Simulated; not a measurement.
# Sn_B in BN: formation energy and charge states

Sn on a B site (Sn_B) in BN (P6₃mc), in a supercell of 128 atoms. The total energies were computed with r²SCAN. Formation energies are given with chemical potentials of the pure elements. For B that is the B-rich limit. Other conditions shift all charge states alike, by an amount that depends on the compounds of Sn too. The solid line is the lowest formation energy, dotted lines continue each charge state, and the slope is the charge.

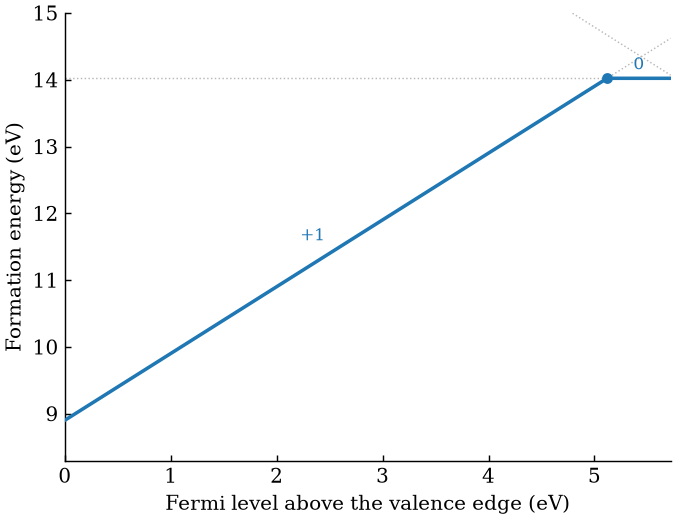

**Which charge state is the lowest with the Fermi level 2.3 eV above the valence edge, and what does the defect cost there?** +1, at 11.20 eV.

**Where is the level ε(+1/0)?** 5.12 eV above the valence edge, which is 0.60 eV below the conduction edge.

**Does it act as a donor or an acceptor when the Fermi level is in the middle of the gap?** As a donor: it is positively charged.

Charge states from +1 to −1 were run. The corrections for finite cell size reach 0.70 eV. The gap is 5.72 eV in r²SCAN, as a rule still less than the measured one. Sn is taken from the pure element. If one of its compounds is more stable under these conditions, the defect costs more, by the same amount in every charge state.

Measured cost of this study's runs, whether or not they are used above, all on 4 threads of Arm Neoverse V1, shared host:

| run | level | formula | atoms | charge | k-mesh | cutoff | runs | wall time |
| --- | --- | --- | --- | --- | --- | --- | --- | --- |
| relaxation of atoms | r2SCAN | SnB63N64 | 128 | -1 | 1×1×1 | 500 eV | 1 | 8.1 min |
| relaxation of atoms | r2SCAN, spin-polarised | SnB63N64 | 128 | 0 | 1×1×1 | 500 eV | 1 | 22 min |
| relaxation of atoms | r2SCAN | SnB63N64 | 128 | +1 | 1×1×1 | 500 eV | 1 | 3.8 min |
| relaxation of atoms | r2SCAN | BN | 16 | 0 | 2×2×2 | 500 eV | 1 | 4.3 s |
| SCF and bands | r2SCAN | BN | 4 | 0 | 12×12×7 | 500 eV | 2 | 5.2 to 5.3 s each |
| SCF, from a saved state | r2SCAN | SnB63N64 | 128 | -1 | 2×2×2 | 500 eV | 1 | 3.5 min |
| SCF, from a saved state | r2SCAN, spin-polarised | SnB63N64 | 128 | 0 | 2×2×2 | 500 eV | 2 | 7.3 to 8 min each |
| SCF and fields at the nuclei, from a saved state | r2SCAN, spin-polarised | SnB63N64 | 128 | 0 | 2×2×2 | 500 eV | 1 | 7.8 min |
| SCF, from a saved state | r2SCAN | SnB63N64 | 128 | +1 | 2×2×2 | 500 eV | 1 | 3.9 min |
| SCF | r2SCAN | BN | 16 | 0 | 4×4×4 | 500 eV | 1 | 5.8 s |
| place-levels (post-processing) | r2SCAN | SnB63N64 | 128 | 0 | – | – | 1 | 0.5 s |

Each time is that of one step. Some steps read the files of earlier runs, which need not all be listed here.
